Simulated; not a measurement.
**Run report: Ga4P4CO, single-point calculation**

Ga4P4CO (slab, 10 atoms in the cell), computed with DFT PBE+D3(BJ), scalar-relativistic, plane waves, PAW, PAW set soft_1, no spin polarisation.

Figures and captions count atoms from 1; the log counts them from 0 in places.

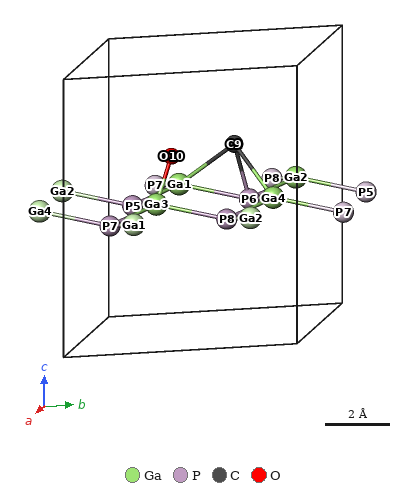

The structure as given in the input (ball-and-stick view of the cell of the calculation, with the vacuum cut short, seen slightly off an axis; neighbours outside the cell are drawn fainter; atoms are numbered from 1 in the order of the input). An atom can appear more than once, as a periodic image.

Input file:
```yaml
crystal:
  lattice:
    - [7.7624158061, 0.0, 0.0]
    - [-3.881207903, 6.7224492828, 0.0]
    - [0.0, 0.0, 18.3968054281]
  atoms:
    - { symbol: Ga, position: [0.1666666667, 0.3333333333, 0.2389983112] }
    - { symbol: Ga, position: [0.1666666667, 0.8333333333, 0.2389983112] }
    - { symbol: Ga, position: [0.6666666667, 0.3333333333, 0.2389983112] }
    - { symbol: Ga, position: [0.6666666667, 0.8333333333, 0.2389983112] }
    - { symbol: P, position: [0.3333333333, 0.1666666667, 0.217429054] }
    - { symbol: P, position: [0.3333333333, 0.6666666667, 0.217429054] }
    - { symbol: P, position: [0.8333333333, 0.1666666667, 0.217429054] }
    - { symbol: P, position: [0.8333333333, 0.6666666667, 0.217429054] }
    - { symbol: C, position: [0.3869459675, 0.6130540325, 0.3172727706] }
    - { symbol: O, position: [0.6130540325, 0.3869459675, 0.3172727706] }
basis:
  ecutwfc: 420
kpoints:
  mp_grid: { grid: [6, 6, 1] }
hamiltonian:
  xc: pbe
  pseudopotentials: { kind: paw, paw: { folder: soft_1 } }
  dispersion: d3bj
scf:
  occupations: { method: gaussian, width: 0.05 }
output:
  forces: true
  eigenvalues: true
  write_density: true
  write_potential: true
  elf: true
  volumetric_format: npy
efield:
  axis: 3
  dipole_correction: true
  ramp_width: 0.04
```

Launch command:
```bash
dft run input.yaml --threads 1 --pin off --max-ram 3072MiB --backend cpu --events-out ev --progress --plain --runs-dir out
```

What the program printed:
```
Engine: dft, aarch64-unknown-linux-gnu
Pseudopotentials: kind: paw
Pseudopotential: Ga, paw, valence charge 13, recommended cutoff 420 eV (normal), [file]
Pseudopotential: P, paw, valence charge 5, recommended cutoff 420 eV (normal), [file]
Pseudopotential: C, paw, valence charge 4, recommended cutoff 420 eV (normal), [file]
Pseudopotential: O, paw, valence charge 6, recommended cutoff 420 eV (normal), [file]
Functional definition: PBE
  parameter kappa = 0.804
  parameter beta = 0.06672455060314922
  exchange = pbe_x(kappa = kappa, mu = beta*pi^2/3)
  correlation = pbe_c(beta = beta)
Crystal: 10 atoms, lattice volume = 959.990 Å³
Basis set: ecut = 420 eV, 18751 PW (Γ), exchange–correlation on 108×108×250 points (8 copies of the dense FFT grid, shifted against one another)
Bands: 51, of which v1, the nominal top of the filled ones, is band 41 counted from 1 (40 counted from 0)
Symmetry: 2 space group operations
Space group: Cm (ITA 8), of the structure as read, at distance tolerance 9.9e-5 Å
k-points: 13 of 36 (time reversal used)
Non-local potential: Ga, projectors of the file, l = 0: 2, l = 1: 2, l = 2: 3, l = 3: 1
Non-local potential: P, projectors of the file, l = 0: 2, l = 1: 2, l = 2: 1
Non-local potential: C, projectors of the file, l = 0: 2, l = 1: 2, l = 2: 1
Non-local potential: O, projectors of the file, l = 0: 2, l = 1: 2, l = 2: 1
PAW form: soft (Blöchl's): semilocal exchange-correlation on the pseudo side does not see the compensation charge
PAW one-centre angular grid: Ga, 590 points (default); XC on 64 Gauss nodes
PAW one-centre angular grid: P, 110 points (default); XC on 64 Gauss nodes
PAW one-centre angular grid: C, 110 points (default); XC on 64 Gauss nodes
PAW one-centre angular grid: O, 110 points (default); XC on 64 Gauss nodes
Initial density: superposition of atomic densities (neutral atoms: chi_scale 0, normalization atom)
Initial wavefunctions: pseudopotential atomic-orbital guess
Functional: x = pbe(κ = 0.804, μ = 0.2195149727645171), c = pbe(β = 0.06672455060314922)
SCF iter   1: F=—  HF=-18969.790617 eV  |F-HF|=—  |Δ(HF+E_count)|=         —  Δρ=4.11e-2  dr2=2.39e1  ethr=3.10e-3  p=-0.000 e·Å  D=-5.51e-7 V/Å  ΔV_dip=0.00 eV  dr2_dipole=2.09e-1  V_vac-E_F(+/−)=6.84/6.84 eV  ⟨swp⟩=8.5  Hψ=3226  notcnv=0  defer=4
efield: sawtooth ramp at fractional position 0.7474 (placed from the atoms, in the widest stretch of the axis that holds none; the zero of the levels goes with the place), width 0.0400; the density the first Hamiltonian is built on has a dipole p = -0.000 e·Å; the dipole correction subtracts the counter field D = -5.51e-7 V/Å, which shifts the + side's vacuum level by +0.00 eV against the − side's; the planar-averaged density in the ramp window peaks in size at 2.2e-6 e/Å³
preconditioner: auto → Resta (q_TF=auto, 1.811 Å⁻¹)  ε∞=1.8  [insulator: Δε(μ)=0.448 eV  Ē_g=12.260 eV  σ=0.050 eV  W_gap=1.00  n_scr=94 (ndim 8)  ℏωp=10.7 eV  f_vac=0.710  D(μ)=0.00/eV (n_scr^D=0)  ε∞_Penn≈1.8  vacuum switching on, ρ_ref=1.1e-2 e/Å³]
SCF iter   2: F=—  HF=-18979.945865 eV  |F-HF|=—  |Δ(HF+E_count)|=    1.02e1  Δρ=9.96e-2  dr2=1.86e2  ethr=3.10e-3  p=-0.478 e·Å  D=-9.01e-2 V/Å  ΔV_dip=1.66 eV  dr2_dipole=2.02e0  V_vac-E_F(+/−)=5.48/3.83 eV  ⟨swp⟩=6.2  Hψ=1833  notcnv=0  defer=34  recentre
preconditioner: auto → LDOS  [metal: Δε(μ)=0.021 eV  Ē_g=13.133 eV  σ=0.050 eV  W_gap=0.23  n_scr=94 (ndim 8)  ℏωp=10.9 eV  f_vac=0.721  D(μ)=6.08/eV (n_scr^D=24)  β→1.0]
SCF iter   3: F=—  HF=-18967.098317 eV  |F-HF|=—  |Δ(HF+E_count)|=    1.28e1  Δρ=2.89e-2  dr2=1.27e1  ethr=3.10e-3  p=-0.068 e·Å  D=-1.29e-2 V/Å  ΔV_dip=0.24 eV  dr2_dipole=1.81e-1  V_vac-E_F(+/−)=6.53/6.29 eV  ⟨swp⟩=3.7  Hψ=2012  notcnv=0  defer=60
SCF iter   4: F=—  HF=-18964.973369 eV  |F-HF|=—  |Δ(HF+E_count)|=    2.12e0  Δρ=7.00e-3  dr2=5.67e-1  ethr=3.10e-3  p=-0.260 e·Å  D=-4.90e-2 V/Å  ΔV_dip=0.90 eV  dr2_dipole=1.93e-2  V_vac-E_F(+/−)=6.21/5.31 eV  ⟨swp⟩=3.2  Hψ=1415  notcnv=0  defer=59
SCF iter   5: F=—  HF=-18964.901273 eV  |F-HF|=—  |Δ(HF+E_count)|=   7.21e-2  Δρ=2.84e-3  dr2=1.14e-1  ethr=6.92e-4  p=-0.351 e·Å  D=-6.61e-2 V/Å  ΔV_dip=1.22 eV  dr2_dipole=7.10e-4  V_vac-E_F(+/−)=6.21/4.99 eV  ⟨swp⟩=3.1  Hψ=1308  notcnv=0  defer=58
SCF iter   6: F=—  HF=-18964.883056 eV  |F-HF|=—  |Δ(HF+E_count)|=   1.82e-2  Δρ=1.37e-3  dr2=2.30e-2  ethr=1.39e-4  p=-0.358 e·Å  D=-6.75e-2 V/Å  ΔV_dip=1.24 eV  dr2_dipole=1.25e-3  V_vac-E_F(+/−)=6.20/4.96 eV  ⟨swp⟩=3.1  Hψ=1264  notcnv=0  defer=55
SCF iter   7: F=—  HF=-18964.878894 eV  |F-HF|=—  |Δ(HF+E_count)|=   4.16e-3  Δρ=7.18e-4  dr2=1.03e-2  ethr=2.80e-5  p=-0.349 e·Å  D=-6.59e-2 V/Å  ΔV_dip=1.21 eV  dr2_dipole=5.50e-4  V_vac-E_F(+/−)=6.18/4.97 eV  ⟨swp⟩=2.2  Hψ=1084  notcnv=0  defer=55
SCF iter   8: F=—  HF=-18964.877843 eV  |F-HF|=—  |Δ(HF+E_count)|=   1.05e-3  Δρ=1.92e-4  dr2=7.54e-4  ethr=1.26e-5  p=-0.340 e·Å  D=-6.41e-2 V/Å  ΔV_dip=1.18 eV  dr2_dipole=4.49e-5  V_vac-E_F(+/−)=6.16/4.98 eV  ⟨swp⟩=1.9  Hψ=635  notcnv=0  defer=55
SCF iter   9: F=—  HF=-18964.877774 eV  |F-HF|=—  |Δ(HF+E_count)|=   6.90e-5  Δρ=9.97e-5  dr2=1.43e-4  ethr=9.20e-7  p=-0.338 e·Å  D=-6.38e-2 V/Å  ΔV_dip=1.17 eV  dr2_dipole=5.20e-6  V_vac-E_F(+/−)=6.16/4.99 eV  ⟨swp⟩=2.3  Hψ=1052  notcnv=0  defer=55
SCF iter  10: F=—  HF=-18964.877768 eV  |F-HF|=—  |Δ(HF+E_count)|=   6.03e-6  Δρ=4.85e-5  dr2=4.26e-5  ethr=1.75e-7  p=-0.337 e·Å  D=-6.36e-2 V/Å  ΔV_dip=1.17 eV  dr2_dipole=8.80e-9  V_vac-E_F(+/−)=6.16/4.99 eV  ⟨swp⟩=2.0  Hψ=1063  notcnv=0  defer=55
SCF iter  11: F=—  HF=-18964.877691 eV  |F-HF|=—  |Δ(HF+E_count)|=   7.69e-5  Δρ=1.14e-5  dr2=1.80e-6  ethr=5.19e-8  p=-0.338 e·Å  D=-6.36e-2 V/Å  ΔV_dip=1.17 eV  dr2_dipole=5.76e-8  V_vac-E_F(+/−)=6.16/4.99 eV  ⟨swp⟩=1.1  Hψ=697  notcnv=0  defer=55
SCF iter  12: F=—  HF=-18964.877693 eV  |F-HF|=—  |Δ(HF+E_count)|=   1.52e-6  Δρ=3.55e-6  dr2=1.54e-7  ethr=2.19e-9  p=-0.338 e·Å  D=-6.36e-2 V/Å  ΔV_dip=1.17 eV  dr2_dipole=8.06e-10  V_vac-E_F(+/−)=6.16/4.99 eV  ⟨swp⟩=2.0  Hψ=1130  notcnv=0  defer=55
SCF iter  13: F=-18964.877693 eV  HF=-18964.877693 eV  |F-HF|=8.38e-8  |Δ(HF+E_count)|=   3.58e-7  Δρ=1.50e-6  dr2=2.42e-8  ethr=1.22e-10  p=-0.338 e·Å  D=-6.36e-2 V/Å  ΔV_dip=1.17 eV  dr2_dipole=2.00e-10  V_vac-E_F(+/−)=6.16/4.99 eV  ⟨swp⟩=24.6  Hψ=6576  notcnv=0
SCF 1 converged in 13 iterations: F = -18964.877693 eV  dr2 = 2.42e-8
  greatest PAW one-centre occupation: 0.995 electrons in one spin orbital (limit 2), on the Ga atom at site 2 (counted from 0), in its partial waves of l = 2
```

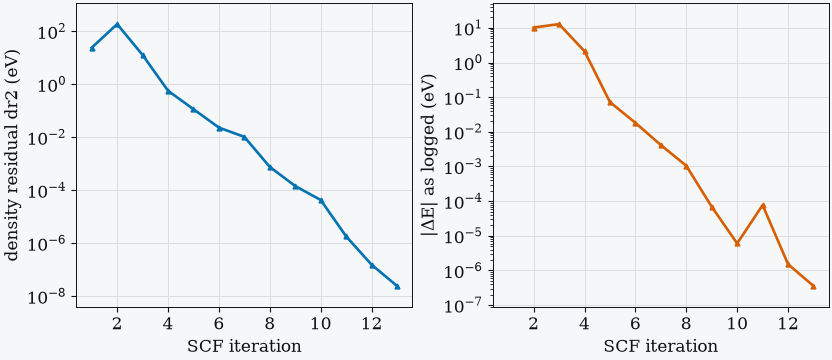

Convergence of the self-consistent field: density residual dr2 and size of the energy change against the SCF iteration. The residual comes down, with one marked jump up, by a factor of about 8, at step 2.

```
WARN: The output density's exchange-correlation potential varies sharply where the density is thin. Do not read a vacuum level from v_tot or v_xc, or from such a field of the output density. On a cell that repeats whose density bears no net charge and no dipole along the vacuum's axis use v_es (v_loc + v_h of the components); under efield.dipole_correction with no amplitude use v_es + v_field, which holds any external_charges[].barrier, or the levels of the report's work_function block, which leave it out; under a non-zero efield.amplitude the vacuum is tilted and has no level; on a cell that repeats and bears such a dipole with no correction it is tilted too, and efield.dipole_correction with no amplitude gives each side of its ramp a level where efield: is served; in a cell that repeats whose density bears a net charge (total_charge, or a fill off its count) it is curved and has none; of a slab under crystal.periodic whose density bears no net charge use v_es, which has a level on each side, short of where the two are joined; of another it falls or rises all the way out and has none; of a slab beside external_charges read slab_vacuum_level instead, which it has where they leave it neutral. The grid or the basis barely resolves most such structure, and the values can differ between equally converged runs; as a rule a tighter scf.convergence.dr2_threshold does not remove it. Where the density itself ripples (under the LDA too) a higher basis.ecutwfc lessens it. The files hold the spikes' plane waves up to the density's cutoff. Files: v_tot_of_output_density and the like, and their columns of v_z.tsv (output.write_potential); v_xc_of_output_density and the like, and their columns of v_comp_z.tsv (output.write_potential_components). Measured: with its Gaussian average of σ = 0.25 Å subtracted twice, the exchange-correlation potential is over 0.1 eV at 71 of the grid points where the equally averaged density (valence and model cores) is under 1e-3 e/Å³, and 0.181 eV at the most among them, at an averaged density of 8.8e-4 e/Å³. The input density's (outcome.potential() and, of a run that writes arrays, v_tot and v_xc) is over 0.1 eV, so measured, at 66 points of its own thin density, 0.180 eV at the most. See output.write_potential in the manual, Limitations
SCF converged after 13 iterations
Free energy (F): -18964.877693 eV
Harris-Foulkes:  -18964.877693 eV  (|F-HF|=8.38e-8)
Internal energy: -18964.876385 eV  (E = F + TS)
E sigma→0 (E₀):  -18964.877039 eV
Entropy (-TS):   -0.001309 eV (-0.131 meV/atom)
Fermi energy:    -3.239563 eV
Dipole field:    D = -0.063613 V/Å  (p = -0.337481 e·Å, saw-weighted, corrected)
Work function:   Φ+ = 6.1597 eV   Φ− = 4.9894 eV
Levels:          The Fermi level and band energies are counted from a zero that moves with the ramp; work functions are not
--- Per-component energies (eV) ---
  E_band       = -1084.655110
  E_kinetic    = 958.140490
  E_local      = -34194.961023  (includes V_loc(G=0)·N_el)
  E_nonlocal   = -161.496167
  E_hartree    = 17313.451255
  E_xc         = -654.963649
  E_vxc        = -605.215428  (∫ρ·V_xc dr)
  E_paw        = -10458.619443  (= ΣΔE_a)
  E_vpaw       = -1705.740737  (= ΣTr[D̂ρ^β])
  E_aug_tail   = -0.000075  (compensation charges beyond the density's cutoff)
  E_efield     = 0.010734  (sawtooth field / dipole correction)
  E_vefield    = -2.288126  (∫n·V_field dr)
  E_ewald      = 8234.832870
  E_disp       = -1.271377  (pairwise vdW)
  E_smearing   = -0.001309  (= −TS)
  E_closure    = -0.000000  (closes the sum)
  Σ components = -18964.877693   (vs F -18964.877693, Δ=0.00e0)
--- Forces (eV/Å), atoms counted from 1 ---
  atom   1  Ga    -0.08136187    -0.59122510     0.76305934
  atom   2  Ga    -1.05456044     0.60885075    -0.04749969
  atom   3  Ga     2.92149590    -1.68672644    -4.76453757
  atom   4  Ga     0.47133502     0.36607400     0.76305934
  atom   5  P     -0.38850934    -0.73897341    -0.38617511
  atom   6  P      0.26870927    -0.15513937    -0.06132803
  atom   7  P      0.28156079    -0.16255920    -0.30011971
  atom   8  P      0.44571508     0.70594566    -0.38617511
  atom   9  C     -0.10190817     0.05883671    -1.51212193
  atom  10  O     -2.76247593     1.59491622     5.93187047
  max |Σ_I F_I| component: 3.20e-5 eV/Å
--- Band table (eV; the first three rows and the last of 13) ---
  k-point 0: bands = ["-21.3390", "-18.5201", "-18.4187", "-18.4132", "-18.3542", "-18.3149", "-18.3121", "-18.2558", "-18.2139", "-18.2069", "-18.1992", "-18.1669", "-18.1607", "-18.1380", "-18.1068", "-18.0976", "-17.5129", "-17.4772", "-17.4005", "-17.3582", "-16.7939", "-15.9701", "-14.0224", "-13.2773", "-13.0829", "-11.2994", "-10.3307", "-9.8261", "-9.6353", "-6.5567", "-6.3503", "-5.9708", "-5.7948", "-5.4355", "-5.2545", "-5.0682", "-4.8456", "-4.7474", "-4.1787", "-3.6177", "-3.4334", "-3.1664", "-2.7643", "-2.4535", "-1.7609", "-1.3951", "-1.1531", "0.1063", "0.3819", "0.6007", "0.7463"]
  k-point 1: bands = ["-21.3389", "-18.5178", "-18.4181", "-18.4121", "-18.3530", "-18.3137", "-18.3118", "-18.2548", "-18.2157", "-18.2063", "-18.2005", "-18.1701", "-18.1598", "-18.1392", "-18.1063", "-18.0985", "-17.5135", "-17.4776", "-17.4001", "-17.3582", "-16.7899", "-15.9613", "-14.0487", "-13.3380", "-13.1222", "-11.2752", "-10.1270", "-9.7670", "-9.4570", "-6.7628", "-6.4923", "-6.0936", "-5.9471", "-5.6748", "-5.2509", "-5.0645", "-4.9258", "-4.7472", "-4.2697", "-3.6593", "-3.5028", "-3.1026", "-2.8304", "-1.9917", "-1.4808", "-1.1357", "-0.7679", "0.1250", "0.2836", "0.7224", "0.8776"]
  k-point 2: bands = ["-21.3387", "-18.5132", "-18.4170", "-18.4099", "-18.3504", "-18.3117", "-18.3109", "-18.2522", "-18.2189", "-18.2087", "-18.1997", "-18.1777", "-18.1572", "-18.1419", "-18.1050", "-18.1005", "-17.5148", "-17.4783", "-17.3994", "-17.3583", "-16.7820", "-15.9423", "-14.1081", "-13.4637", "-13.1662", "-11.2205", "-9.7920", "-9.6028", "-8.8813", "-7.2024", "-6.9528", "-6.7806", "-5.9141", "-5.7768", "-5.3998", "-5.2268", "-5.0587", "-4.6888", "-4.3631", "-3.5578", "-3.3874", "-3.1031", "-2.9158", "-1.5951", "-1.0391", "-0.5577", "-0.1163", "0.2378", "0.6579", "0.8672", "1.1931"]
  k-point 12: bands = ["-21.3386", "-18.5093", "-18.4121", "-18.4103", "-18.3536", "-18.3247", "-18.3103", "-18.2573", "-18.2120", "-18.2094", "-18.2048", "-18.1669", "-18.1603", "-18.1378", "-18.1069", "-18.0978", "-17.5148", "-17.4796", "-17.3989", "-17.3583", "-16.7772", "-15.9395", "-14.0465", "-13.4770", "-13.3457", "-11.1916", "-9.8964", "-9.2409", "-7.9353", "-7.8815", "-7.1808", "-7.0548", "-6.0362", "-5.8044", "-5.5616", "-5.3385", "-5.0655", "-4.7504", "-4.0621", "-3.9980", "-3.5405", "-2.9492", "-2.7209", "-1.8474", "-1.1051", "-0.0551", "0.8258", "0.8782", "0.9954", "1.3045", "1.5111"]
```

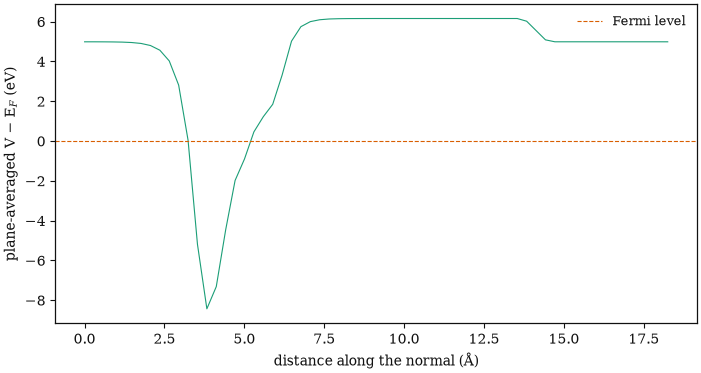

Plane average of the electrostatic potential energy of an electron across the cell, from the Fermi level. The vacuum level lies 6.16 eV above the Fermi level on the upper side and 4.99 eV on the lower.

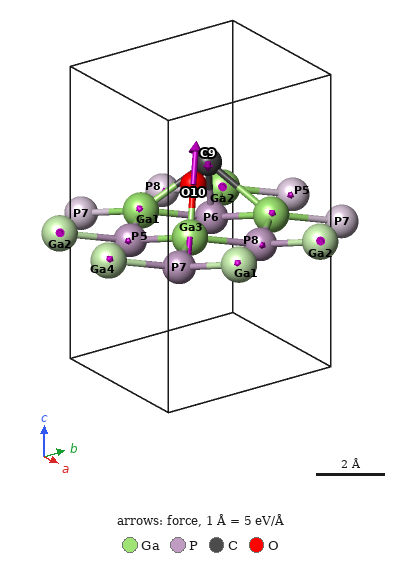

Forces on the atoms as pink arrows (ball-and-stick view of the cell of the calculation, with the vacuum cut short, seen slightly off an axis; neighbours outside the cell are drawn fainter; atoms are numbered from 1 in the order of the input); the smallest are left out. The largest act on O10 (6.74 eV/Å); Ga3 (5.84 eV/Å). The geometry is not a stationary point of this energy.

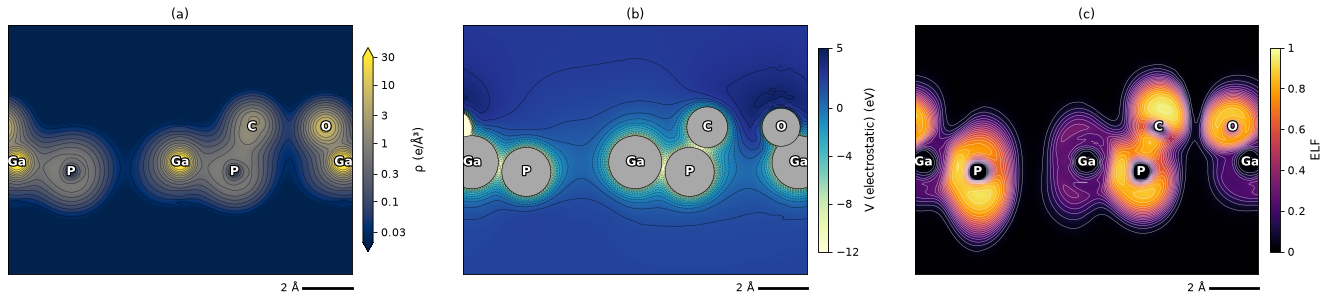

(a) valence electron density; (b) electrostatic potential energy of an electron; (c) electron localisation function on the (110) plane of the calculation cell, a cut from vacuum to vacuum. Grey discs, where drawn, cover atomic cores. Ga–O (1.61 Å): ρ is about 1.4 e/Å³ halfway; the ELF is about 0.50 at the midpoint. Ga–P (2.28 Å): ρ at the midpoint is about 0.59 e/Å³; the ELF is about 0.70 at the midpoint. The density dies away to nearly zero in the vacuum. The strong features right at Ga lie inside the PAW spheres (semicore, d or f shells) and say nothing about bonding. In a PAW calculation such maps are meaningful between the atoms, not at the nuclei.

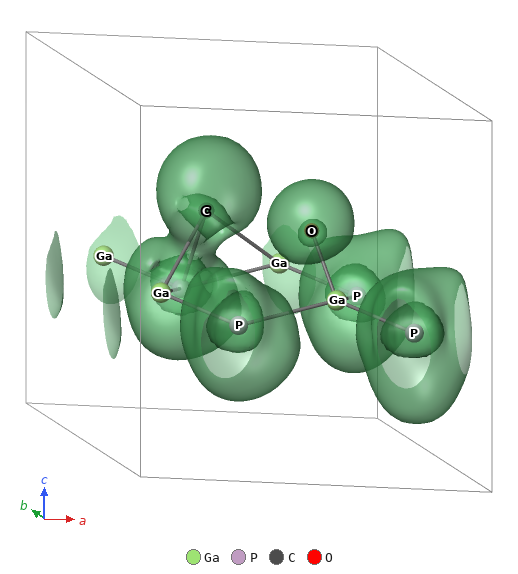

Isosurface of the electron localisation function at 0.65 (green), seen slightly off an axis. Core shells and regions of very low density are left out. Sticks mark near contacts. Values along the shortest contacts: Ga–O (1.61 Å): the ELF is about 0.50 at the midpoint.

Key numbers:

```json
{"quantity": "outcome", "value": "converged"}
{"quantity": "electrons treated", "value": "82"}
{"quantity": "free energy", "value": "−18964.8777 eV"}
{"quantity": "work function, top face", "value": "6.16 eV"}
{"quantity": "work function, bottom face", "value": "4.99 eV"}
{"quantity": "Fermi energy", "value": "−3.240 eV"}
{"quantity": "gap on the k-point mesh", "value": "0.15 eV"}
{"quantity": "work function (upper face)", "value": "6.16 eV"}
{"quantity": "largest force (length of the vector)", "value": "6.735 eV/Å"}
{"quantity": "hardware", "value": "1 thread of Arm Neoverse V1, 24 GiB of memory available, shared host"}
{"quantity": "wall time", "value": "99 s"}
{"quantity": "peak memory", "value": "1.1 GiB"}
```

Remarks:

Warnings of the run: the exchange-correlation potential is rough where the density is thin.
